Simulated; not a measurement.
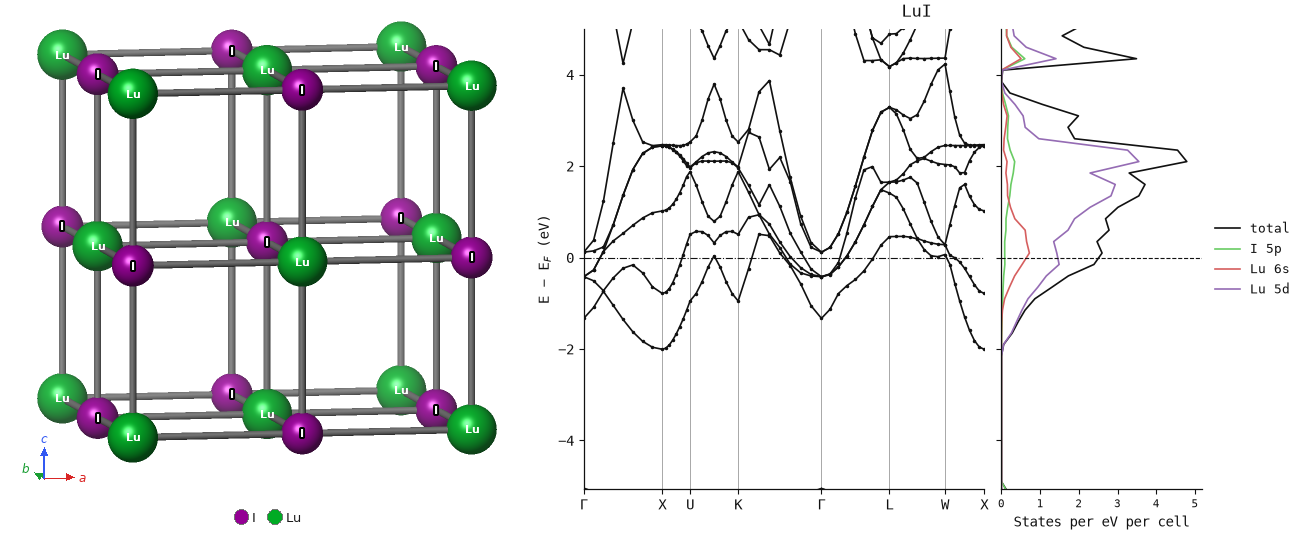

Band structure and density of states, beside the structure. Energies are counted from the Fermi level. The path runs straight from each named point to the next. The partial curves are projected on Löwdin-orthogonalised atomic shells.

System: LuI, space group Fm-3m, 2 atoms in the cell, a structure borrowed from another compound.

```cif
data_structure
_symmetry_space_group_name_H-M 'Fm-3m'
_symmetry_Int_Tables_number 225
_cell_length_a 6.3165
_cell_length_b 6.3165
_cell_length_c 6.3165
_cell_angle_alpha 90.000
_cell_angle_beta 90.000
_cell_angle_gamma 90.000
_cell_volume 252.02
loop_
_atom_site_label
_atom_site_type_symbol
_atom_site_symmetry_multiplicity
_atom_site_Wyckoff_symbol
_atom_site_fract_x
_atom_site_fract_y
_atom_site_fract_z
_atom_site_occupancy
I1 I 4 b 0.50000 0.00000 0.00000 1
Lu1 Lu 4 a 0.00000 0.00000 0.00000 1
```

Level of theory: DFT with r2SCAN, PAW plane waves, no spin polarisation, 9×9×9 k mesh, 500 eV cutoff.

Question: Metal, semiconductor or insulator?

Answer: A metal: 4 bands cross the Fermi level along this path.

Question: Which levels at Γ lie nearest to the Fermi level?

Answer: At Γ the nearest levels lie 0.42 eV below and 0.12 eV above the Fermi level.

Question: What carries the states at the Fermi level?

Answer: By projected weight, the states within 0.3 eV of the Fermi level are Lu 5d (65 %) and Lu 6s (30 %).

Question: What is the density of states at the Fermi level?

Answer: The density of states at the Fermi level is about 2.5 per eV and cell (mean within 0.25 eV), or 1.2 per atom.

The structure was built from a prototype or by substitution, so it need not be a known phase. Spin-orbit coupling is left out, which matters for Lu. The run has no spin polarisation, and a density of states this high at the Fermi level may favour a magnetic state.

Cost: the run behind this (2 atoms in its input) needed 24 s of wall time on one thread (processor not recorded). The program was a development build.
